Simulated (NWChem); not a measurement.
# Run report: C2H7Ga, single-point calculation

C2H7Ga, computed with HF/def2-SVP, RHF (NWChem 7.3.0).

A bond length was changed on purpose from its optimised value.

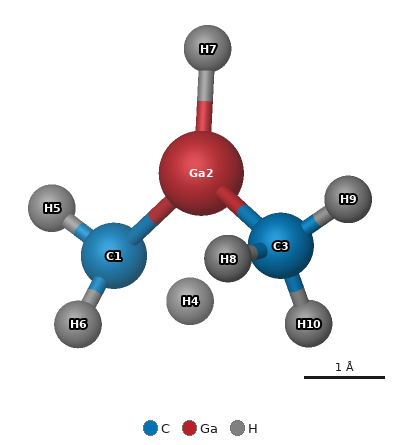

**Figure 1.** The input geometry (ball-and-stick view, seen at a tilt; atoms are numbered from 1 in the order of the input). Sticks mark near contacts. Bond lengths as drawn: C–Ga 1.97 Å, C–H 1.09 to 1.10 Å and Ga–H 1.58 Å.

Input
```python
from ase import Atoms
from ase.calculators.nwchem import NWChem

system = Atoms(['C', 'Ga', 'C', 'H', 'H', 'H', 'H', 'H', 'H', 'H'], positions=[
    [-0.828242, 1.407109, -0.293585],
    [0.884158, 0.530409, 0.136915],
    [0.916658, -1.057191, 1.305115],
    [-1.533700, 0.614200, -1.548200],
    [-0.700242, 2.448109, -0.593285],
    [-1.524542, 1.359509, 0.546815],
    [2.232458, 1.100809, -0.454385],
    [0.922858, -0.729691, 2.350515],
    [1.804458, -1.671591, 1.148715],
    [0.025558, -1.673991, 1.168315],
])

calc = NWChem(
    label='c2h7ga',
    theory='scf',
    memory='2200 mb',
    basis='def2-SVP',
    basispar='spherical bse',
    scf={'nopen': '0', 'rhf': None, 'thresh': '1e-08', 'maxiter': '80'},
    task='energy',
)
system.calc = calc

e = system.get_potential_energy()
print(f"E = {e:.6f} eV")
print("dipole (e A):", system.get_dipole_moment().round(4))
```

File c2h7ga.nwi
```
title "c2h7ga"

permanent_dir c2h7ga

scratch_dir c2h7ga

start c2h7ga

geometry units angstrom nocenter noautosym noautoz
  C  -8.2824200000000003e-01 1.4071089999999999e+00 -2.9358499999999998e-01
  Ga 8.8415800000000000e-01 5.3040900000000002e-01 1.3691500000000001e-01
  C  9.1665799999999997e-01 -1.0571910000000000e+00 1.3051150000000000e+00
  H  -1.5337000000000001e+00 6.1419999999999997e-01 -1.5482000000000000e+00
  H  -7.0024200000000003e-01 2.4481090000000001e+00 -5.9328499999999995e-01
  H  -1.5245420000000001e+00 1.3595090000000001e+00 5.4681500000000005e-01
  H  2.2324579999999998e+00 1.1008089999999999e+00 -4.5438499999999998e-01
  H  9.2285799999999996e-01 -7.2969099999999998e-01 2.3505150000000001e+00
  H  1.8044579999999999e+00 -1.6715910000000000e+00 1.1487149999999999e+00
  H  2.5558000000000001e-02 -1.6739910000000000e+00 1.1683150000000000e+00
end

memory 2200 mb

basis spherical bse noprint
   * library def2-SVP
end

scf
  nopen 0
  rhf
  thresh 1e-08
  maxiter 80
end

task scf energy
```

Machine: 1 thread of Intel Xeon @ 2.50GHz (Skylake/Cascade Lake), 32 GiB of memory available, shared host.

Run as:
```bash
export ASE_NWCHEM_COMMAND="nwchem PREFIX.nwi > PREFIX.nwo"
python run.py
```

Output
```
E = -54495.277457 eV
dipole (e A): [-0.0234  0.0235  0.1695]
```

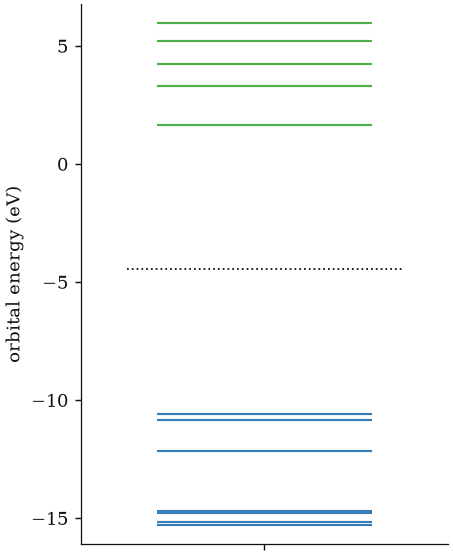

**Figure 2.** Orbital energies near the frontier; the dotted line parts filled from empty levels, and levels within 0.02 eV of each other stand side by side. Highest filled −10.60 eV, lowest empty 1.65 eV, 12.25 eV apart.

Summary

```csv
quantity,value
outcome,converged
total energy,−2002.664525 hartree
basis functions,95
HOMO,−10.60 eV
LUMO,1.65 eV
dipole moment,0.83 D
wall time,29 s
peak memory,0.099 GiB
```
